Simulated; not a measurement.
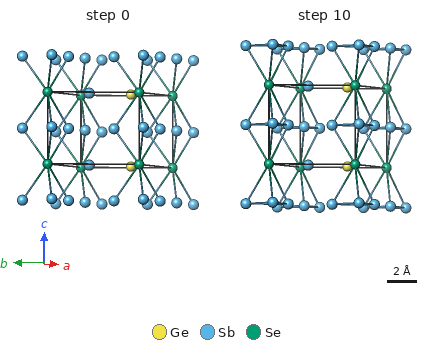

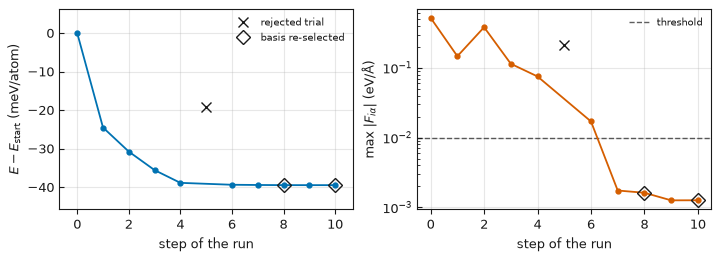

First and last geometry of a relaxation of a crystal of GeSb₄Se (a generated structure, set up in P-6m2), with the history of the run. The picture is a ball-and-stick view of the cell of the calculation, seen from a free direction.

Method: DFT PBE, scalar-relativistic, plane waves, PAW. (plane-wave cutoff 420 eV; k-point mesh 6 × 6 × 8; occupations gaussian; smearing width 0.1 eV; no spin polarisation; cell and atoms relaxed; force threshold 0.01 eV/Å; at most 80 steps)

### Did the run converge, and what did it change?

It converged. The largest moves relative to the cell, 0.044 Å, are those of Sb atoms. Ge and Se stay in place. The drawn cell changes as follows: a = b 6.413 → 6.036 Å (−5.9 %), c 4.986 → 5.470 Å (+9.7 %); the volume changes by −2.8 %. Some distances before and after: Sb–Sb 3.232 → 2.967 Å, Sb–Se 3.114 → 3.227 Å. Bond angles that change, for instance: Sb–Se–Sb 106.4° → 115.9°, Se–Sb–Se 106.4° → 115.9°, Sb–Se–Sb 145.1° → 149.2°. The space group stays P-6m2 (No. 187). Over 7 accepted moves (10 points after the start) the energy falls by 39.5 meV per atom. The largest force component goes from 0.52 to 0.0013 eV/Å. Pressure: −0.38 GPa at the start and 0.01 GPa at the end. The line search rejected the trial step at point 5 of the run, counted from 0. At 2 points the geometry stayed and the basis and grid were re-selected for the new cell (energy shift of less than 0.05 meV per atom at most each time).

Time and hardware: the PBE cell relaxation behind this (6 atoms in its input) took 7.5 min of wall time on one thread of Intel Xeon at 2.7 GHz, with a peak memory of 0.62 GiB. The command was `dft run input.yaml --threads 1 --pin off --max-ram 2560MiB --backend cpu --events-out ev --progress --plain --runs-dir out`. The host was shared, so the time is rough. The program was a development build.
